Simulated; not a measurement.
# CH6AlN: molecular dynamics

Aim: follow the molecule's vibrations and see whether its bonds hold. The start is relaxed first. Runs: 250 steps of 1 fs at constant energy, with velocities drawn for 300 K; 250 steps of 0.25 fs at constant energy, with velocities drawn for 50 K.

Method: RKS PBE0-D4/6-31G*.

**1. The system as given**

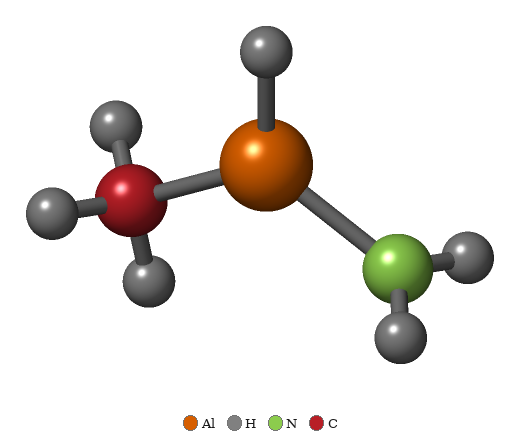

Start, viewed from a chosen angle; aluminium orange, hydrogen grey, nitrogen green, carbon red.

As a file:

```xyz
9

Al    0.0000    0.0000    0.0000
H     0.0000    0.0000    1.5600
N     1.6627    0.0000   -0.9600
H     2.1293   -0.9179   -1.2118
H     2.1141    0.9179   -1.2382
C    -1.7060    0.0000   -0.9850
H    -2.2662   -0.9305   -0.7558
H    -2.3102    0.8797   -0.6796
H    -1.5043    0.0508   -2.0753
```

**2. Preparing the start**

Input file input.yaml:

```yaml
crystal:
  periodic: [false, false, false]
  atoms:
    - { symbol: Al, position_ang: [0.0, 0.0, 0.0] }
    - { symbol: H, position_ang: [0.0, 0.0, 1.56] }
    - { symbol: "N", position_ang: [1.6627, 0.0, -0.96] }
    - { symbol: H, position_ang: [2.1293, -0.9179, -1.2118] }
    - { symbol: H, position_ang: [2.1141, 0.9179, -1.2382] }
    - { symbol: C, position_ang: [-1.706, 0.0, -0.985] }
    - { symbol: H, position_ang: [-2.2662, -0.9305, -0.7558] }
    - { symbol: H, position_ang: [-2.3102, 0.8797, -0.6796] }
    - { symbol: H, position_ang: [-1.5043, 0.0508, -2.0753] }
basis:
  gaussian: { orbitals: "6-31G*" }
hamiltonian:
  xc: pbe0
  dispersion: d4
relax:
  f_tol: 0.02
  max_steps: 40
output:
  orbitals: {}
```

Run with:

```
$ dft run input.yaml --threads 1 --pin off --max-ram 2048MiB --backend cpu --events-out ev --progress --plain --runs-dir out
```

What it wrote (excerpt; [...] marks lines left out):

```text
Warning: RAYON_NUM_THREADS=1 ignored (pool sized by the plan → 1); use --threads N
[...]
Functional definition: PBE0
[...]
698 factors; integrals over basis functions are off by at most 5.9e-4 eV
[...]
mean field -9214.98505595 eV, -338.6444546648 hartree, gradient 2.7e-5 eV, S^2 0.000000; 0 other end points of the search recorded, 0 dependent functions left out
[...]
reference -9214.98508845 eV, -338.6444558595 hartree; 16, 16 occupied and 45, 45 virtual orbitals, 698 factors
relax step   1: F+E_penalty+E_count = -9215.08429141 eV  Δ(F+E_penalty+E_count) = +0.000e0 eV  max|allowed force component| = 2.211e0 eV/Å  Δτ_max = 0.0000 Å  (24 SCF iters, accepted)
[...]
relax step   3: F+E_penalty+E_count = -9215.46027837 eV  Δ(F+E_penalty+E_count) = -7.008e-2 eV  max|allowed force component| = 5.648e-1 eV/Å  Δτ_max = 0.1457 Å  (25 SCF iters, accepted)
[...]
relax step   5: F+E_penalty+E_count = -9215.68036409 eV  Δ(F+E_penalty+E_count) = -1.457e-1 eV  max|allowed force component| = 1.117e0 eV/Å  Δτ_max = 0.2000 Å  (25 SCF iters, accepted)
[...]
relax step   7: F+E_penalty+E_count = -9215.85226023 eV  Δ(F+E_penalty+E_count) = -7.923e-2 eV  max|allowed force component| = 8.150e-1 eV/Å  Δτ_max = 0.1952 Å  (25 SCF iters, accepted)
[...]
relax step   9: F+E_penalty+E_count = -9215.93299932 eV  Δ(F+E_penalty+E_count) = -6.486e-3 eV  max|allowed force component| = 1.838e-1 eV/Å  Δτ_max = 0.0921 Å  (22 SCF iters, accepted)
[...]
relax step  10: F+E_penalty+E_count = -9215.93186771 eV  Δ(F+E_penalty+E_count) = +1.132e-3 eV  max|allowed force component| = 3.082e-1 eV/Å  Δτ_max = 0.0298 Å  (23 SCF iters, rejected (line search))
[...]
relax step  11: F+E_penalty+E_count = -9215.93424456 eV  Δ(F+E_penalty+E_count) = -1.245e-3 eV  max|allowed force component| = 1.312e-2 eV/Å  Δτ_max = 0.0145 Å  (23 SCF iters, accepted)
698 factors; integrals over basis functions are off by at most 5.5e-4 eV
mean field -9215.83271767 eV, -338.6756056587 hartree, gradient 4.3e-5 eV, S^2 0.000000; 1 other end points of the search recorded, 0 dependent functions left out
[...]
reference -9215.83274715 eV, -338.6756067420 hartree; 16, 16 occupied and 45, 45 virtual orbitals, 698 factors
Total energy: -9215.93427404 eV, -338.6793377863 hartree
Atom 0 at     0.021438    -0.184141    -0.050721 Å, force    -0.002665     0.000879     0.002220 eV/Å
Atom 1 at     0.128462    -0.587143     1.489611 Å, force     0.001140     0.001534     0.000778 eV/Å
Atom 2 at     1.570288     0.031176    -0.901837 Å, force     0.005294    -0.004023     0.001975 eV/Å
Atom 3 at     2.475002    -0.082703    -0.465505 Å, force     0.004054     0.002172    -0.006927 eV/Å
Atom 4 at     1.679000     0.283782    -1.874519 Å, force    -0.003571    -0.003291     0.005961 eV/Å
Atom 5 at    -1.671656     0.088913    -0.997048 Å, force    -0.013116     0.000209     0.001792 eV/Å
Atom 6 at    -2.394309    -0.702595    -0.762767 Å, force     0.007945     0.000942    -0.002665 eV/Å
Atom 7 at    -2.138974     1.036145    -0.697151 Å, force    -0.001363    -0.003464    -0.001225 eV/Å
Atom 8 at    -1.549851     0.116567    -2.085762 Å, force     0.002282     0.005041    -0.001907 eV/Å
Dipole moment:     0.123131     0.059265    -0.220563 e Å
```

It took 26 s on 1 thread of Arm Neoverse V2, shared host; peak memory 0.11 GiB.

Step by step:

```csv
step,energy from step 1 (eV),largest force component (eV/Å)
1,0.0000,2.2112
2,-0.3059,0.7794
3,-0.3760,0.5648
4,-0.4504,1.3858
5,-0.5961,1.1174
6,-0.6887,0.8681
7,-0.7680,0.8150
8,-0.8422,0.0843
9,-0.8487,0.1839
10x,-0.8476,0.3082
11,-0.8500,0.0131
```

Step 1 is the start. 1 step was tried and not accepted (10; marked x where the table lists them).

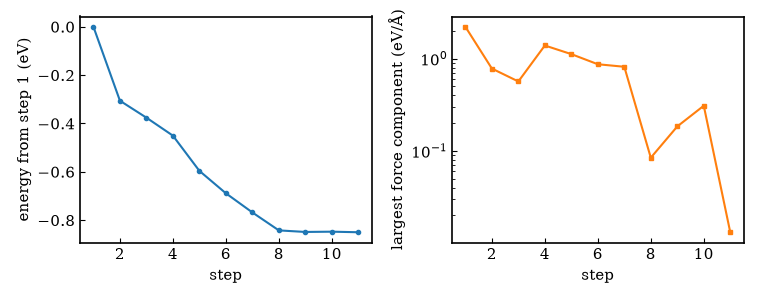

How energy and force went from step to step.

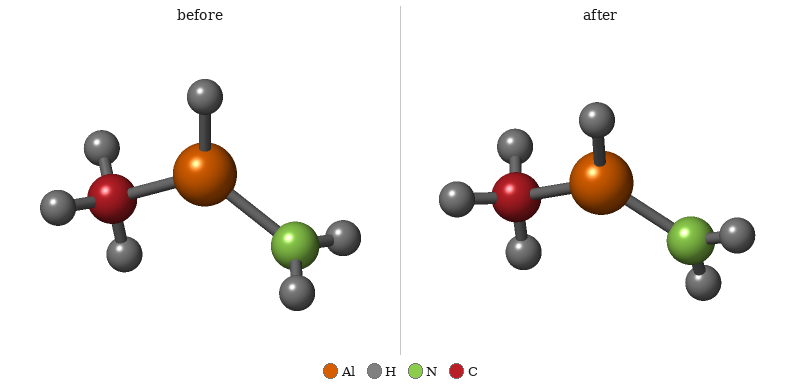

Before and after, at one scale.

After: Bond lengths: Al1–H2 1.596 Å, Al1–N3 1.780 Å, N3–H4 1.011 Å, N3–H5 1.011 Å, Al1–C6 1.959 Å, C6–H7 1.097 Å, C6–H8 1.098 Å, C6–H9 1.096 Å. Angles: H2–Al1–N3 115.7°, H2–Al1–C6 124.0°, N3–Al1–C6 120.3°, Al1–N3–H4 124.0°, Al1–N3–H5 125.7°, H4–N3–H5 110.3°, Al1–C6–H7 111.4°, Al1–C6–H8 110.9°, Al1–C6–H9 112.8°, H7–C6–H8 106.5°, H7–C6–H9 107.7°, H8–C6–H9 107.3°.

**3. Run 1**

250 steps of 1 fs at constant energy, with velocities drawn for 300 K, from the relaxed start.

Input file input.yaml:

```yaml
crystal:
  periodic: [false, false, false]
  atoms:
    - { symbol: Al, position_ang: [0.021438, -0.184141, -0.050721] }
    - { symbol: H, position_ang: [0.128462, -0.587143, 1.489611] }
    - { symbol: "N", position_ang: [1.570288, 0.031176, -0.901837] }
    - { symbol: H, position_ang: [2.475002, -0.082703, -0.465505] }
    - { symbol: H, position_ang: [1.679, 0.283782, -1.874519] }
    - { symbol: C, position_ang: [-1.671656, 0.088913, -0.997048] }
    - { symbol: H, position_ang: [-2.394309, -0.702595, -0.762767] }
    - { symbol: H, position_ang: [-2.138974, 1.036145, -0.697151] }
    - { symbol: H, position_ang: [-1.549851, 0.116567, -2.085762] }
basis:
  gaussian: { orbitals: "6-31G*" }
hamiltonian:
  xc: pbe0
  dispersion: d4
md:
  timestep: 1.0
  n_steps: 250
  ensemble: nve
  temperature: 300.0
  initial_velocities: maxwell_boltzmann
  seed: 375540
```

Run with:

```
$ dft run input.yaml --threads 1 --pin off --max-ram 2048MiB --backend cpu --events-out ev --progress --plain --runs-dir out
```

What it wrote (excerpt; [...] marks lines left out):

```text
Warning: RAYON_NUM_THREADS=1 ignored (pool sized by the plan → 1); use --threads N
[...]
[... 1 set-up line as earlier in the session ...]
[...]
697 factors; integrals over basis functions are off by at most 5.3e-4 eV
[...]
mean field -9215.83272116 eV, -338.6756057870 hartree, gradient 3.0e-5 eV, S^2 0.000000; 0 other end points of the search recorded, 0 dependent functions left out
[...]
reference -9215.83275016 eV, -338.6756068525 hartree; 16, 16 occupied and 45, 45 virtual orbitals, 697 factors
md step     0: t =     0.00 fs  T =   300.0 K  F+E_penalty+E_count = -9215.93424804 eV  E_kin = 0.271446 eV  conserved = -9215.66280204 eV  (23 SCF iters)
[...]
md step    18: t =    18.00 fs  T =   117.1 K  F+E_penalty+E_count = -9215.76534913 eV  E_kin = 0.105983 eV  conserved = -9215.65936647 eV  (23 SCF iters, 3 dispersion substeps)
[...]
md step    36: t =    36.00 fs  T =   174.4 K  F+E_penalty+E_count = -9215.81708197 eV  E_kin = 0.157777 eV  conserved = -9215.65930530 eV  (22 SCF iters, 3 dispersion substeps)
[...]
md step    54: t =    54.00 fs  T =   183.2 K  F+E_penalty+E_count = -9215.82458366 eV  E_kin = 0.165764 eV  conserved = -9215.65881986 eV  (23 SCF iters, 3 dispersion substeps)
[...]
md step    70: t =    70.00 fs  T =   168.1 K  F+E_penalty+E_count = -9215.81056604 eV  E_kin = 0.152062 eV  conserved = -9215.65850398 eV  (23 SCF iters, 3 dispersion substeps)
md step    71: t =    71.00 fs  T =   169.1 K  F+E_penalty+E_count = -9215.81414896 eV  E_kin = 0.152965 eV  conserved = -9215.66118383 eV  (23 SCF iters, 3 dispersion substeps)
```

**4. More of the same log: dynamics from the start**

Output, continued (excerpt; [...] marks lines left out):

```text
md step    72: t =    72.00 fs  T =   115.5 K  F+E_penalty+E_count = -9215.76074279 eV  E_kin = 0.104523 eV  conserved = -9215.65621954 eV  (23 SCF iters, 3 dispersion substeps)
[...]
md step    95: t =    95.00 fs  T =    92.6 K  F+E_penalty+E_count = -9215.73643924 eV  E_kin = 0.083742 eV  conserved = -9215.65269680 eV  (23 SCF iters, 3 dispersion substeps)
[...]
md step   118: t =   118.00 fs  T =   119.9 K  F+E_penalty+E_count = -9215.76350685 eV  E_kin = 0.108481 eV  conserved = -9215.65502539 eV  (23 SCF iters, 3 dispersion substeps)
[...]
md step   141: t =   141.00 fs  T =   146.5 K  F+E_penalty+E_count = -9215.79202925 eV  E_kin = 0.132569 eV  conserved = -9215.65946037 eV  (24 SCF iters, 3 dispersion substeps)
[...]
md step   162: t =   162.00 fs  T =   113.1 K  F+E_penalty+E_count = -9215.75574374 eV  E_kin = 0.102314 eV  conserved = -9215.65343015 eV  (23 SCF iters, 3 dispersion substeps)
md step   163: t =   163.00 fs  T =   149.8 K  F+E_penalty+E_count = -9215.79517940 eV  E_kin = 0.135526 eV  conserved = -9215.65965313 eV  (23 SCF iters, 3 dispersion substeps)
```

**5. The output, continued: dynamics from the start**

Output, continued (excerpt; [...] marks lines left out):

```text
md step   164: t =   164.00 fs  T =   154.4 K  F+E_penalty+E_count = -9215.79933857 eV  E_kin = 0.139707 eV  conserved = -9215.65963112 eV  (23 SCF iters, 3 dispersion substeps)
[...]
md step   183: t =   183.00 fs  T =   128.4 K  F+E_penalty+E_count = -9215.77043111 eV  E_kin = 0.116188 eV  conserved = -9215.65424316 eV  (23 SCF iters, 3 dispersion substeps)
[...]
md step   202: t =   202.00 fs  T =   149.9 K  F+E_penalty+E_count = -9215.79130595 eV  E_kin = 0.135599 eV  conserved = -9215.65570737 eV  (23 SCF iters, 3 dispersion substeps)
[...]
md step   221: t =   221.00 fs  T =   160.3 K  F+E_penalty+E_count = -9215.80372865 eV  E_kin = 0.145055 eV  conserved = -9215.65867395 eV  (23 SCF iters, 3 dispersion substeps)
[...]
Total energy: -9215.75581242 eV, -338.6727794427 hartree
Atom 0 at     0.024681    -0.132039    -0.078035 Å, force    -0.392626    -0.577021     0.816544 eV/Å
Atom 1 at     0.037148    -0.541136     1.471251 Å, force     0.104609     0.095987    -0.010508 eV/Å
Atom 2 at     1.593156    -0.046396    -0.875432 Å, force    -0.845028     0.834915    -2.807047 eV/Å
Atom 3 at     2.489419     0.006030    -0.481386 Å, force     1.327411    -0.063844     0.872628 eV/Å
Atom 4 at     1.674759     0.272834    -1.877237 Å, force    -0.189498    -0.574785     1.503965 eV/Å
Atom 5 at    -1.687965     0.058977    -0.977277 Å, force    -0.537151     0.178834    -0.152071 eV/Å
Atom 6 at    -2.277261    -0.872357    -1.112561 Å, force     0.639818     0.176260    -0.361655 eV/Å
Atom 7 at    -2.382862     0.629246    -0.337020 Å, force     0.328626     0.315332    -0.097196 eV/Å
Atom 8 at    -1.552110     0.609455    -1.930527 Å, force    -0.436161    -0.385678     0.235341 eV/Å
Dipole moment:     0.139734     0.189470    -0.261300 e Å
```

Run time: 6.8 min. Hardware: 1 thread of Arm Neoverse V2, shared host; peak memory 0.1 GiB.

**6. Frames and traces**

One step in 13; energies are changes from step 0:

```csv
time (fs),T (K),potential energy change (meV/atom),total energy change (meV/atom)
0.0,300,0.0,0.00
13.0,179,12.6,0.41
26.0,173,13.1,0.35
39.0,130,17.8,0.64
52.0,130,17.9,0.77
65.0,167,14.0,0.63
78.0,172,13.7,0.89
91.0,172,13.8,0.95
104.0,143,16.6,0.86
117.0,103,21.1,1.29
130.0,102,20.8,0.89
143.0,129,18.1,0.87
156.0,185,12.2,0.67
169.0,218,8.6,0.29
182.0,179,12.5,0.42
195.0,195,10.9,0.35
208.0,121,18.3,0.33
221.0,160,14.5,0.46
234.0,210,9.4,0.32
247.0,189,11.5,0.37
250.0,113,19.8,1.03
```

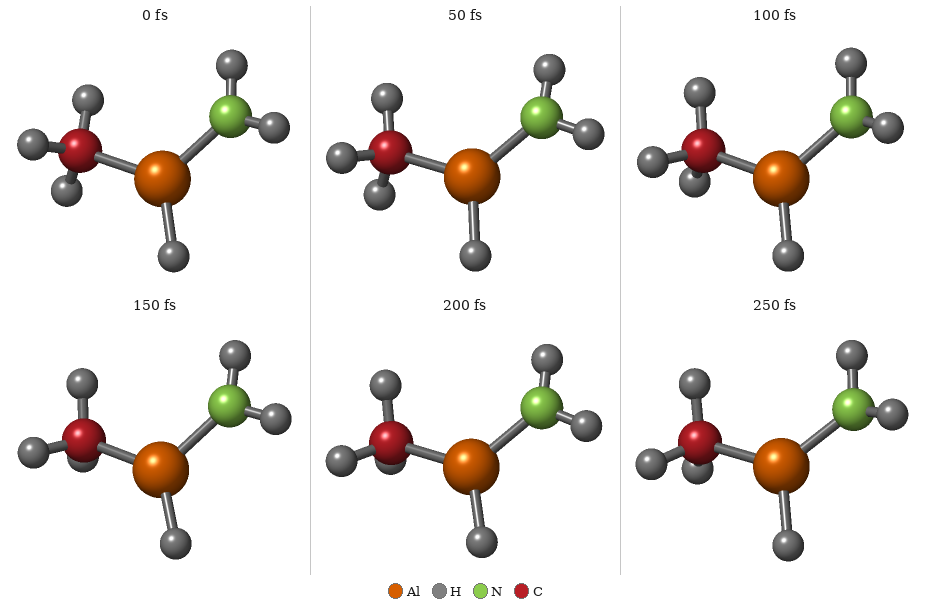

Six frames of the run, seen from a chosen angle. Sticks join atoms within a bonding distance in each frame.

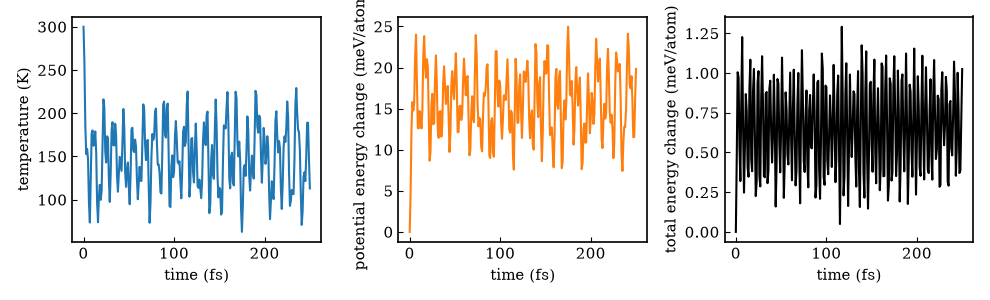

Traces against time; each panel has its own scale.

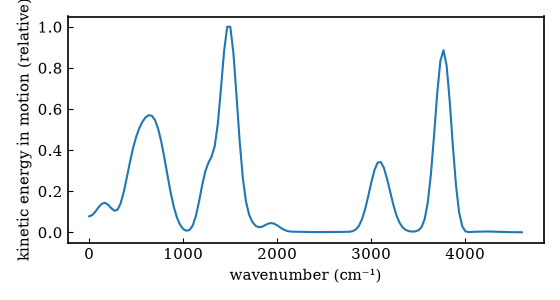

Power spectrum of the mass-weighted velocities; a run of 250 fs resolves no finer than about 270 cm⁻¹.

Maxima of the velocity power spectrum (cm⁻¹, relative height; resolution about 270 cm⁻¹): 170 (14), 630 (57), 1500 (100), 3100 (34), 3770 (89).

**7. Positions and forces**

Extended XYZ, with forces in eV/Å:

```xyz
9
time_fs=31.0 T=180 dE=0.1119
Al    0.013   -0.179   -0.086    0.346    0.346    0.059
H     0.169   -0.486    1.455   -0.092   -0.132    0.267
N     1.604    0.006   -0.875    0.352    0.324   -0.632
H     2.488    0.035   -0.366   -0.394   -0.117   -0.178
H     1.761    0.285   -1.851   -0.100   -0.219    0.641
C    -1.704    0.091   -0.981    0.856   -0.135    0.798
H    -2.303   -0.754   -0.660   -0.419   -0.475   -0.531
H    -2.212    0.949   -0.566   -0.153    0.626    0.091
H    -1.570    0.213   -2.045   -0.395   -0.218   -0.516
9
time_fs=62.0 T=138 dE=0.1496
Al    0.024   -0.155   -0.067    0.032   -0.245   -0.575
H     0.075   -0.586    1.464    0.053    0.060    0.093
N     1.621    0.025   -0.883   -0.872   -0.103    0.284
H     2.471   -0.294   -0.459    0.409   -0.019    0.221
H     1.756    0.166   -1.868    0.024    0.100   -0.293
C    -1.734    0.069   -0.988    1.753   -0.365   -0.204
H    -2.309   -0.839   -0.920   -0.650   -0.300    0.662
H    -2.152    0.930   -0.502   -0.963    0.386    0.208
H    -1.668    0.229   -2.057    0.214    0.486   -0.396
9
time_fs=94.0 T=156 dE=0.1355
Al    0.019   -0.154   -0.048   -0.035   -0.120    0.392
H     0.101   -0.510    1.516    0.071    0.027   -0.130
N     1.550   -0.018   -0.924    1.453   -0.032    1.559
H     2.434   -0.009   -0.359   -1.142   -0.056   -1.006
H     1.717    0.311   -1.851    0.105    0.134   -0.529
C    -1.639    0.070   -0.997   -0.538    0.159    0.454
H    -2.275   -0.811   -0.936    0.119   -0.590   -0.514
H    -2.308    0.782   -0.523    0.053    0.679    0.324
H    -1.496    0.422   -2.009   -0.086   -0.200   -0.549
9
time_fs=125.0 T=158 dE=0.1329
Al    0.036   -0.172   -0.011   -0.572    0.350    0.217
H     0.135   -0.426    1.579   -0.033   -0.025   -0.263
N     1.548    0.014   -0.917   -1.599    0.161   -1.640
H     2.481   -0.119   -0.663    1.629   -0.262    0.709
H     1.498    0.096   -1.943    0.038    0.042    0.716
C    -1.662    0.097   -1.025   -0.193   -0.656   -0.720
H    -2.182   -0.875   -1.200    0.204    0.320    0.398
H    -2.425    0.773   -0.622    0.166   -0.034    0.368
H    -1.515    0.446   -2.062    0.358    0.103    0.215
9
time_fs=156.0 T=185 dE=0.1101
Al    0.012   -0.143   -0.024    0.592   -0.440    0.387
H     0.192   -0.526    1.519   -0.074    0.078   -0.021
N     1.526   -0.015   -0.937    1.308   -0.314    1.488
H     2.466   -0.139   -0.494   -1.263    0.218   -0.756
H     1.601    0.231   -1.897    0.205    0.178   -0.795
C    -1.615    0.061   -0.999   -0.982    0.157   -1.289
H    -2.151   -0.883   -1.280    0.306    0.593    0.531
H    -2.312    0.733   -0.466   -0.033   -0.314   -0.187
H    -1.408    0.543   -1.989   -0.060   -0.156    0.642
9
time_fs=188.0 T=124 dE=0.1690
Al    0.023   -0.144   -0.029    0.051    0.094   -0.867
H     0.069   -0.493    1.514    0.071   -0.021    0.155
N     1.589   -0.027   -0.919   -1.921    0.504   -1.851
H     2.475   -0.085   -0.527    1.911   -0.216    1.097
H     1.714    0.224   -1.922   -0.445   -0.311    1.161
C    -1.691    0.076   -1.028    0.014   -0.167    1.170
H    -2.166   -0.932   -1.100    0.324    0.569   -0.616
H    -2.388    0.609   -0.345    0.293    0.082   -0.409
H    -1.587    0.642   -1.970   -0.298   -0.532    0.160
9
time_fs=219.0 T=89 dE=0.2005
Al    0.015   -0.156   -0.071    0.421    0.501   -0.363
H     0.200   -0.368    1.484   -0.084   -0.128    0.224
N     1.605    0.002   -0.897    0.453   -0.698    2.686
H     2.459   -0.234   -0.331   -1.192    0.425   -1.098
H     1.795    0.070   -1.856    0.448    0.128   -1.486
C    -1.714    0.087   -0.971    0.745   -0.316   -0.866
H    -2.036   -0.948   -1.214   -0.580    0.459    0.568
H    -2.384    0.681   -0.333   -0.265   -0.515   -0.272
H    -1.637    0.543   -1.982    0.054    0.142    0.606
9
time_fs=250.0 T=113 dE=0.1785
Al    0.025   -0.132   -0.078   -0.393   -0.577    0.817
H     0.037   -0.541    1.471    0.105    0.096   -0.011
N     1.593   -0.046   -0.875   -0.845    0.835   -2.807
H     2.489    0.006   -0.481    1.327   -0.064    0.873
H     1.675    0.273   -1.877   -0.190   -0.575    1.504
C    -1.688    0.059   -0.977   -0.537    0.179   -0.152
H    -2.277   -0.872   -1.113    0.640    0.176   -0.362
H    -2.383    0.629   -0.337    0.329    0.315   -0.097
H    -1.552    0.610   -1.931   -0.436   -0.386    0.235
```

Reading of run 1. The temperature starts at 300 K and averages 148 K in the second half, where it ranges from 63 to 229 K. About half is expected from a start at a minimum: kinetic energy passes into potential energy until both shares match. The total energy strays from its start by at most 1.29 meV/atom, 8.5 % of the mean kinetic energy, which is poor: the step of 1 fs is too long for the fastest motion. The bonding pattern survives the run.

(Part 1 of 2 ends here.)
